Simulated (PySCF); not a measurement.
Run report: C₆H₇P, NMR shielding calculation

C₆H₇P, SMILES Cc1ccccp1, computed with GIAO PBE0/6-311+G(2d,p) NMR shielding, non-relativistic, gas phase (PySCF 2.14.0).

The geometry comes from this level: GFN2-xTB. It belongs to a series of runs on one base structure; here: PBE0/6-311+G(2d,p); level_shift 0.2. Figures and captions count atoms from 1; the log counts them from 0 in places.

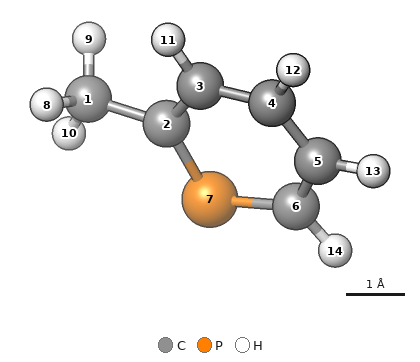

**Figure 1.** The input geometry (ball-and-stick view, seen at a tilt; atoms are numbered from 1 in the order of the input). Bond lengths as drawn: C–C 1.38 to 1.50 Å, C–H 1.08 to 1.09 Å and C–P 1.73 to 1.75 Å.

### The input
```
{"job": {"kind": "nmr", "xc": "PBE0", "basis": "6-311+G(2d,p)", "pop": true, "scf": {"level_shift": 0.2}}, "charge": 0, "multiplicity": 1}
C      2.301122    -0.299008     0.221758
C      0.802630    -0.250783     0.122975
C      0.197519     0.920857    -0.295448
C     -1.169861     1.095441    -0.425538
C     -2.081158     0.090204    -0.143122
C     -1.706694    -1.163679     0.288301
P     -0.078329    -1.696157     0.550083
H      2.754872    -0.093836    -0.747778
H      2.661342     0.453761     0.922894
H      2.635535    -1.277237     0.561218
H      0.842103     1.758290    -0.536699
H     -1.541225     2.053926    -0.760287
H     -3.135716     0.301377    -0.267441
H     -2.482818    -1.893629     0.486921
```

The first line tells a small driver script what to run in PySCF; the rest is the geometry in Å.

Machine: 1 CPU thread, shared host.

Launched with:
```bash
OMP_NUM_THREADS=1 python <driver script> task.json out
```

### Output
```
final grid: 116784 points
cycle   1  E = -573.8292266495  dE =  1.030e+00  |g| = 2.642e-01  |ddm| = 5.511e+00
cycle   2  E = -573.8492538593  dE = -2.003e-02  |g| = 9.738e-02  |ddm| = 1.233e+00
cycle   3  E = -573.8517752481  dE = -2.521e-03  |g| = 3.071e-02  |ddm| = 3.152e-01
cycle   4  E = -573.8520440693  dE = -2.688e-04  |g| = 1.157e-02  |ddm| = 1.675e-01
cycle   5  E = -573.8520969684  dE = -5.290e-05  |g| = 3.793e-03  |ddm| = 4.885e-02
cycle   6  E = -573.8521035141  dE = -6.546e-06  |g| = 1.402e-03  |ddm| = 2.384e-02
cycle   7  E = -573.8521048031  dE = -1.289e-06  |g| = 7.319e-04  |ddm| = 1.378e-02
cycle   8  E = -573.8521051605  dE = -3.573e-07  |g| = 2.156e-04  |ddm| = 6.013e-03
cycle   9  E = -573.8521052305  dE = -7.005e-08  |g| = 1.116e-04  |ddm| = 3.073e-03
cycle  10  E = -573.8521052475  dE = -1.696e-08  |g| = 5.063e-05  |ddm| = 1.234e-03
cycle  11  E = -573.8521052513  dE = -3.855e-09  |g| = 2.903e-05  |ddm| = 5.208e-04
cycle  12  E = -573.8521052523  dE = -9.691e-10  |g| = 1.325e-05  |ddm| = 1.923e-04
level shift removed, Fock matrix diagonalised once more
converged SCF energy = -573.8521052523

GIAO shielding tensors (ppm)
atom      isotropic    diamagn.    paramagn.     s11        s22        s33       span
  0 C      162.367     248.938     -86.571    144.642    154.222    188.237     43.594
  1 C       10.321     240.699    -230.378   -154.043      0.530    184.476    338.518
  2 C       51.069     255.323    -204.254    -58.408     43.724    167.891    226.299
  3 C       56.629     258.107    -201.478    -47.581     39.675    177.794    225.374
  4 C       55.244     259.339    -204.094    -57.804     38.993    184.544    242.347
  5 C       26.157     255.106    -228.949   -137.056     35.008    180.519    317.575
  6 P       87.415     967.669    -880.254   -148.421    -54.368    465.035    613.456
  7 H       29.075      31.039      -1.963     24.933     27.806     34.487      9.554
  8 H       29.077      31.049      -1.972     24.935     27.804     34.492      9.557
  9 H       29.114      29.402      -0.288     24.315     29.787     33.240      8.925
 10 H       23.720      31.654      -7.933     19.926     22.199     29.037      9.112
 11 H       24.114      30.132      -6.018     20.630     24.026     27.686      7.056
 12 H       23.843      30.281      -6.438     20.216     23.755     27.557      7.341
 13 H       22.750      29.217      -6.467     19.233     21.205     27.813      8.580
```

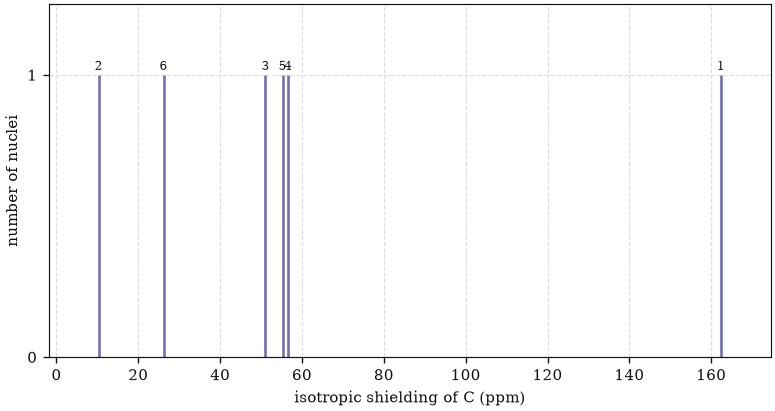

**Figure 2.** Isotropic shieldings of the carbon nuclei in this fixed geometry, labelled by atom number; shielding grows to the right, so chemical shift grows to the left. The least shielded is C2 (10.3 ppm), the most shielded C1 (162.4 ppm).

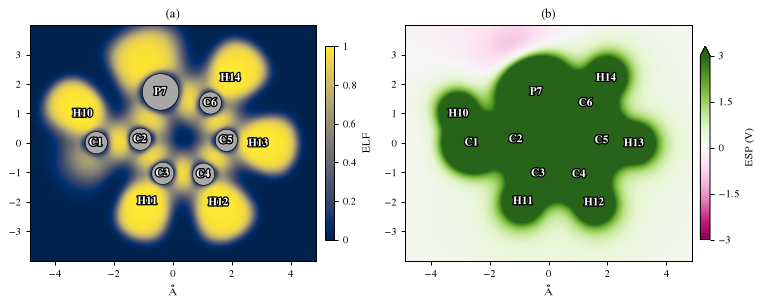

**Figure 3.** (a) electron localisation function; (b) electrostatic potential on the plane of atoms C5, C6 and H14. Grey discs, where drawn, cover atomic cores. The section cuts through C, P and H sites. C–P (1.73 Å): the ELF peaks at about 0.95 between the atoms (localised, shared-pair bonding).

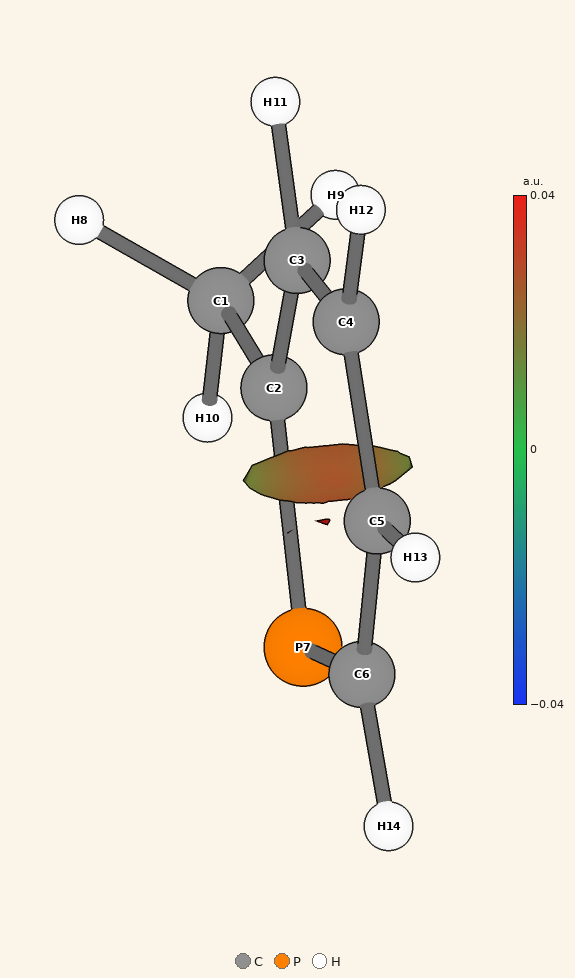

**Figure 4.** Non-covalent interaction (NCI) plot: the surface where the reduced density gradient is 0.5, for densities under 0.05 a.u., coloured by sign(λ₂)ρ; seen at an oblique angle.

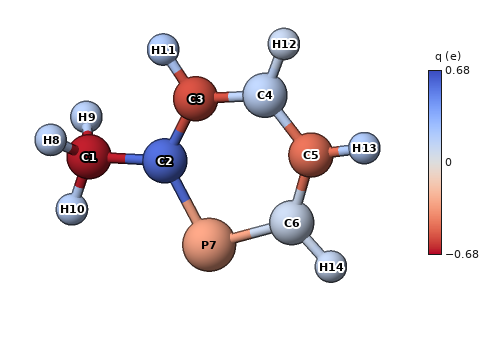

**Figure 5.** ESP-fitted charges, as the colour of each atom (ball-and-stick view, seen at a tilt; atoms are numbered from 1 in the order of the input). By element: C −0.64 to +0.57, P −0.30 and H +0.10 to +0.21 e.

### Summary

| quantity | value |
| --- | --- |
| outcome | converged |
| total energy | −573.852105 hartree |
| HOMO | −6.94 eV |
| LUMO | −1.40 eV |
| dipole moment | 1.63 D |
| isotropic shielding, C | 10.3 to 162.4 ppm |
| isotropic shielding, P | 87.4 ppm |
| isotropic shielding, H | 22.8 to 29.1 ppm |
| wall time | 34 s |
| peak memory | 0.87 GiB |

### Remarks

Settings chosen away from the usual ones: PBE0/6-311+G(2d,p); level_shift 0.2.

Hardware: one thread of Arm Neoverse V2. The machine was shared with other jobs.
